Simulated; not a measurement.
# RPA@PBE/6-31G(d) (spherical functions) run of C4H11N (tert-butylamine)

Aim: the vertical ionisation energy of C4H11N (tert-butylamine) at RPA@PBE/6-31G* (spherical functions), from 2 runs. 

The results are computed with an electronic-structure code.

## 1. The structure to begin with

The species is C4H11N (16 atoms), typed as a singlet with charge 0. As SMILES, `CC(C)(C)N`. Geometry: relaxed at PBE0-D4/def2-TZVP.

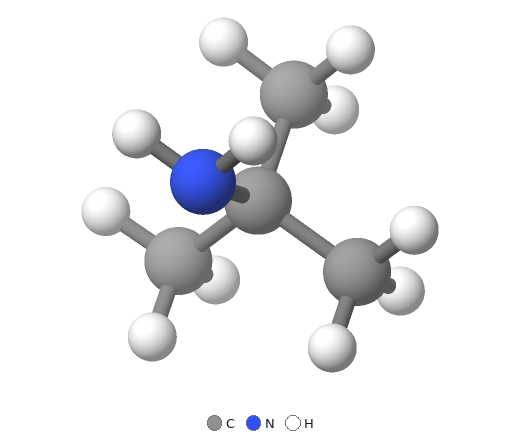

The structure, seen from a chosen angle (carbon grey, nitrogen blue, hydrogen white).

## 2. A single-point energy at RPA@PBE/6-31G(d) (spherical functions)

File run.yaml:

```yaml
basis:
  gaussian:
    orbitals: 6-31G_st_-spherical.json
crystal:
  periodic: [false, false, false]
  atoms:
    - {symbol: C, position_ang: [-0.239600, 0.658600, -1.338700]}
    - {symbol: C, position_ang: [-0.060500, 0.097800, 0.065900]}
    - {symbol: C, position_ang: [1.355300, 0.368900, 0.557100]}
    - {symbol: C, position_ang: [-0.325800, -1.408700, 0.058800]}
    - {symbol: N, position_ang: [-0.977400, 0.822100, 0.947900]}
    - {symbol: H, position_ang: [-0.050800, 1.733700, -1.344200]}
    - {symbol: H, position_ang: [-1.260100, 0.490800, -1.696400]}
    - {symbol: H, position_ang: [0.443500, 0.177300, -2.042300]}
    - {symbol: H, position_ang: [1.492100, -0.009500, 1.574800]}
    - {symbol: H, position_ang: [1.554700, 1.442100, 0.564700]}
    - {symbol: H, position_ang: [2.092300, -0.121800, -0.082800]}
    - {symbol: H, position_ang: [-0.212700, -1.824800, 1.064200]}
    - {symbol: H, position_ang: [0.365500, -1.938200, -0.603300]}
    - {symbol: H, position_ang: [-1.344000, -1.619200, -0.281400]}
    - {symbol: H, position_ang: [-0.896300, 0.471000, 1.896000]}
    - {symbol: H, position_ang: [-1.936300, 0.660000, 0.659900]}
total_charge: 0
hamiltonian:
  xc: {name: PBE}
correlation:
  method: rpa
  frozen_orbitals: {C: 1, H: 0, "N": 1}
accuracy: high
```

The basis set 6-31G* is read from a file made from the Basis Set Exchange's data (not shown).

Launch:

```
$ dft run run.yaml --threads 1 --pin off --max-ram 3480MiB --events-out events.jsonl --progress --plain --runs-dir runs
```

The log of the run:

```text
Warning: RAYON_NUM_THREADS=1 ignored (pool sized by the plan → 1); use --threads N
Functional definition: PBE
  name "PBE"
  parameter kappa = 0.804
  parameter beta = 0.06672455060314922
  exchange = pbe_x(kappa = kappa, mu = beta*pi^2/3)
  correlation = pbe_c(beta = beta)
2410 factors; integrals over basis functions are off by at most 3.3e-9 eV
mean field evaluation 1: about -5794.5594 eV, gradient 7.9e1 eV
mean field evaluation 2: about -5794.5445 eV, gradient 7.9e1 eV
mean field evaluation 4: about -5808.9789 eV, gradient 1.3e1 eV
mean field evaluation 8: about -5809.3462 eV, gradient 5.5e-2 eV
mean field evaluation 16: about -5809.3474 eV, gradient 7.3e-6 eV
mean field -5809.34737866 eV, -213.4895784485 hartree, gradient 6.6e-8 eV, S^2 0.000000; 1 other end points of the search recorded, 0 dependent functions left out
5 core orbitals not correlated: weight in the atoms' cores, before any rotation towards them, 1.000 or more for the frozen orbitals, at most 0.000 for the correlated occupied ones
reference -5776.71115418 eV, -212.2902193205 hartree; 16, 16 occupied and 71, 71 virtual orbitals, 2410 factors
Total energy: -5807.27854070 eV, -213.4135500559 hartree
```

It took 14 s on 1 thread of Arm Neoverse V2, shared host; peak memory 0.41 GiB.

## 3. The doublet cation at the same level

File input.yaml:

```yaml
crystal:
  periodic: [false, false, false]
  atoms:
    - {symbol: C, position_ang: [-0.239600, 0.658600, -1.338700]}
    - {symbol: C, position_ang: [-0.060500, 0.097800, 0.065900]}
    - {symbol: C, position_ang: [1.355300, 0.368900, 0.557100]}
    - {symbol: C, position_ang: [-0.325800, -1.408700, 0.058800]}
    - {symbol: "N", position_ang: [-0.977400, 0.822100, 0.947900]}
    - {symbol: H, position_ang: [-0.050800, 1.733700, -1.344200]}
    - {symbol: H, position_ang: [-1.260100, 0.490800, -1.696400]}
    - {symbol: H, position_ang: [0.443500, 0.177300, -2.042300]}
    - {symbol: H, position_ang: [1.492100, -0.009500, 1.574800]}
    - {symbol: H, position_ang: [1.554700, 1.442100, 0.564700]}
    - {symbol: H, position_ang: [2.092300, -0.121800, -0.082800]}
    - {symbol: H, position_ang: [-0.212700, -1.824800, 1.064200]}
    - {symbol: H, position_ang: [0.365500, -1.938200, -0.603300]}
    - {symbol: H, position_ang: [-1.344000, -1.619200, -0.281400]}
    - {symbol: H, position_ang: [-0.896300, 0.471000, 1.896000]}
    - {symbol: H, position_ang: [-1.936300, 0.660000, 0.659900]}
basis:
  gaussian:
    orbitals: 6-31G_st_-spherical.json
hamiltonian:
  xc: {name: PBE}
accuracy: high
magnetization:
  spin_polarized: true
  initial_magnetization: 1
total_charge: 1
correlation:
  method: rpa
  frozen_orbitals: {C: 1, H: 0, "N": 1}
```

The basis set 6-31G* is read from a file made from the Basis Set Exchange's data (not shown).

Launch:

```
$ dft run input.yaml --threads 1 --pin off --max-ram 3480MiB --events-out events.jsonl --progress --plain --runs-dir runs
```

The log of the run (excerpt; [...] marks lines left out):

```text
Warning: RAYON_NUM_THREADS=1 ignored (pool sized by the plan → 1); use --threads N
[... 2 set-up lines as earlier in the session ...]
[...]
2410 factors; integrals over basis functions are off by at most 3.3e-9 eV
[...]
mean field -5800.64656919 eV, -213.1698295983 hartree, gradient 7.2e-8 eV, S^2 0.751942; 5 other end points of the search recorded, 0 dependent functions left out
5 core orbitals not correlated: weight in the atoms' cores, before any rotation towards them, 1.000 or more for the frozen orbitals, at most 0.000 for the correlated occupied ones
reference -5768.04105058 eV, -211.9715988901 hartree; 16, 15 occupied and 71, 72 virtual orbitals, 2410 factors
Total energy: -5798.44835959 eV, -213.0890468855 hartree
```

It took 30 s on 1 thread of Arm Neoverse V2, shared host; peak memory 0.53 GiB.

## 4. Results

Level: RPA@PBE/6-31G* (spherical functions), 5 core orbitals frozen.

| quantity | value |
| --- | --- |
| singlet C4H11N: total energy | -213.41355 Eh |
| singlet C4H11N: RPA correlation energy (valence) | -1123.3 mEh |
| doublet cation: total energy | -213.08905 Eh |
| doublet cation: RPA correlation energy (valence) | -1117.4 mEh |
| doublet cation: ⟨S²⟩ | 0.752 |
| vertical ionisation energy (to the doublet cation) | 8.830 eV |

Removing an electron at fixed nuclei costs 8.83 eV (852 kJ/mol).
